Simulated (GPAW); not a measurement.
# Deformation density of CsCaF₃

CsCaF₃, cubic, space group Pm3̄m (No. 221), a = 4.558 Å. The map shows the electron density less that of free, spherical, neutral atoms set at the same places, in a plane through a Ca atom and its nearest F neighbour. It comes from a density by PBE in GPAW (a 550 eV cutoff and 4 × 4 × 4 k-points). The geometry is the one relaxed with PBE. Red marks more electrons than in the free atoms, blue fewer; grey discs hide the 0.65 Å about each nucleus in or near the plane.

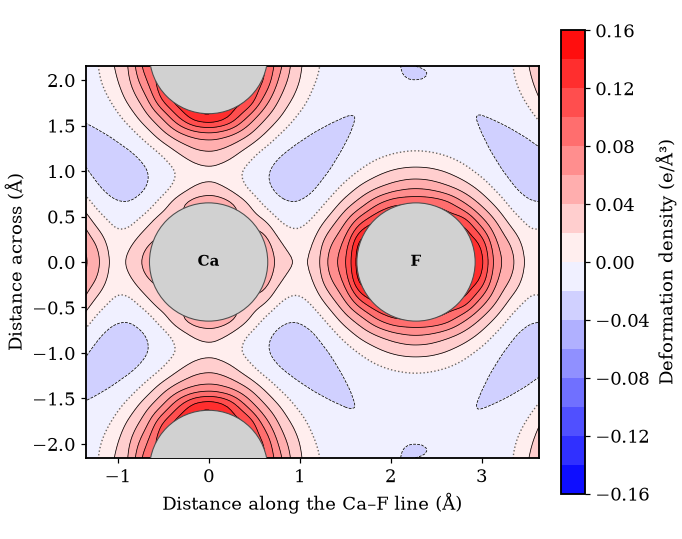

Ca and F are 2.28 Å apart. Halfway between them the deformation density is 0.019 e/Å³. Hardly any density gathers halfway, as is usual where the bonding is mostly ionic. Counted over the region closer to an atom than to any other, the charges are F −0.14 e, Ca +0.14 e and Cs +0.29 e (positive where electrons were lost). Charges counted in this way are much smaller than oxidation numbers.

Unless a measurement is named, the values are calculated.

Cost of the run (GPAW, SCF and density, PBE, CsCaF3, 5 atoms, k-mesh 4×4×4, cutoff 550 eV): 4.5 s of wall time on 4 MPI ranks of AMD EPYC 9B45 (Zen 5), shared host.
